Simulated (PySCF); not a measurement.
**SiPH$_{6}$S (charge +1): NMR shielding calculation**

- system: SiPH$_{6}$S, charge +1
- method: GIAO PBE0/pcSseg-1 NMR shielding, non-relativistic, gas phase (PySCF 2.14.0)

The geometry comes from this level: GFN2-xTB, MD frame at 250 fs, 200 K. It belongs to a series of runs on one base structure; here: MD frame at 250 fs, 200 K. Figures and captions count atoms from 1; the log counts them from 0 in places.

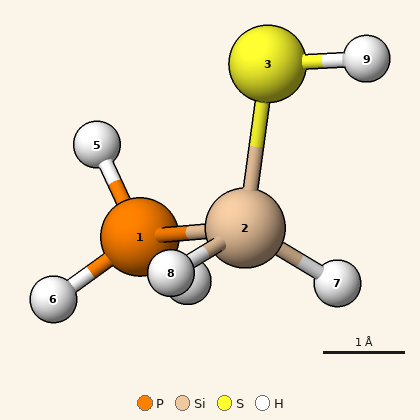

**Figure 1.** The input geometry (ball-and-stick view, seen at a tilt; atoms are numbered from 1 in the order of the input). Bond lengths as drawn: H–P 1.34 to 1.42 Å, H–S 1.30 Å, H–Si 1.45 Å, P–Si 2.39 Å and S–Si 2.11 Å.

## Input file
```
{"job": {"kind": "nmr", "xc": "PBE0", "basis": "pcSseg-1", "pop": false}, "charge": 1, "multiplicity": 1}
P     -1.505400    -0.264200     0.209600
Si     0.848700    -0.639700    -0.014000
S      1.785200     1.138100     0.621600
H     -2.287800    -0.233500    -0.969400
H     -1.956000     0.878300     0.833400
H     -2.133800    -1.223600     0.898300
H      0.832300    -0.855800    -1.445500
H      1.053700    -1.681500     0.980800
H      2.760700     1.286700    -0.224300
```

The first line tells a small driver script what to run in PySCF; the rest is the geometry in Å.

Launched with:
```bash
OMP_NUM_THREADS=1 python <driver script> task.json out
```

## What the program printed
```
coarse grid: 8592 points
cycle   1  E = -1031.8887119620  dE =  3.339e-01  |g| = 2.994e-01  |ddm| = 2.611e+00
cycle   2  E = -1031.8856795469  dE =  3.032e-03  |g| = 3.347e-01  |ddm| = 9.867e-01
cycle   3  E = -1031.9204916910  dE = -3.481e-02  |g| = 3.432e-02  |ddm| = 5.647e-01
cycle   4  E = -1031.9207786451  dE = -2.870e-04  |g| = 9.040e-03  |ddm| = 6.052e-02
cycle   5  E = -1031.9207985528  dE = -1.991e-05  |g| = 2.172e-03  |ddm| = 1.376e-02
cycle   6  E = -1031.9207996672  dE = -1.114e-06  |g| = 4.281e-04  |ddm| = 2.860e-03
final grid: 67832 points
cycle   7  E = -1031.9393040729  dE = -1.133e-05  |g| = 3.583e-03  |ddm| = 1.690e-02
cycle   8  E = -1031.9393039073  dE =  1.656e-07  |g| = 3.491e-03  |ddm| = 8.976e-03
cycle   9  E = -1031.9393068823  dE = -2.975e-06  |g| = 2.934e-04  |ddm| = 5.065e-03
cycle  10  E = -1031.9393069123  dE = -2.999e-08  |g| = 5.234e-05  |ddm| = 5.311e-04
cycle  11  E = -1031.9393069129  dE = -6.480e-10  |g| = 1.196e-05  |ddm| = 6.678e-05
```

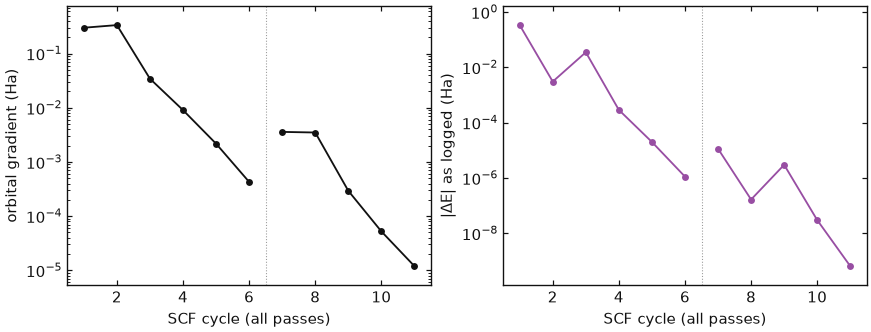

**Figure 2.** Convergence of the self-consistent field: orbital gradient and size of the energy change against the SCF cycle. The dotted line marks the change from a coarse to the final integration grid. The first 6 cycles use a coarse grid, the final grid takes over at cycle 7, and the field converges after 11 cycles in all.

```
converged SCF energy = -1031.9393069129

GIAO shielding tensors (ppm)
atom      isotropic    diamagn.    paramagn.     s11        s22        s33       span
  0 P      500.080     968.725    -468.645    469.282    504.034    526.924     57.642
  1 Si     361.843     877.735    -515.892    281.493    366.762    437.273    155.780
  2 S      775.152    1057.107    -281.955    683.854    746.617    894.984    211.130
  3 H       26.194      27.285      -1.091     22.017     22.648     33.916     11.899
  4 H       27.071      28.454      -1.383     22.652     24.098     34.464     11.812
  5 H       27.923      28.959      -1.036     23.446     24.087     36.236     12.790
  6 H       25.501      27.722      -2.221     21.467     24.010     31.026      9.560
  7 H       25.339      27.002      -1.663     20.351     24.043     31.624     11.273
  8 H       30.252      28.802       1.451     22.348     24.938     43.471     21.122
```

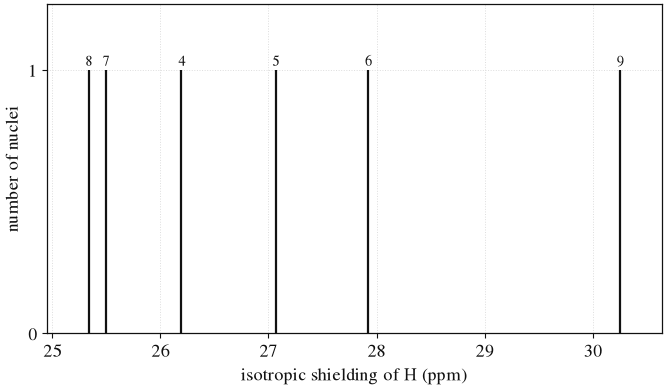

**Figure 3.** Isotropic shieldings of the hydrogen nuclei in this fixed geometry, labelled by atom number; shielding grows to the right, so chemical shift grows to the left. The least shielded is H8 (25.3 ppm), the most shielded H9 (30.3 ppm).

## Key numbers

```csv
quantity,value
outcome,converged
total energy,−1031.939307 hartree
HOMO,−12.20 eV
LUMO,−6.02 eV
"isotropic shielding, P",500.1 ppm
"isotropic shielding, Si",361.8 ppm
"isotropic shielding, S",775.2 ppm
"isotropic shielding, H",25.3 to 30.3 ppm
hardware,"1 CPU thread, shared host"
wall time,14 s
peak memory,0.43 GiB
```

Hardware used: one thread of Intel Xeon at 2.5 GHz. The machine was shared with other jobs.
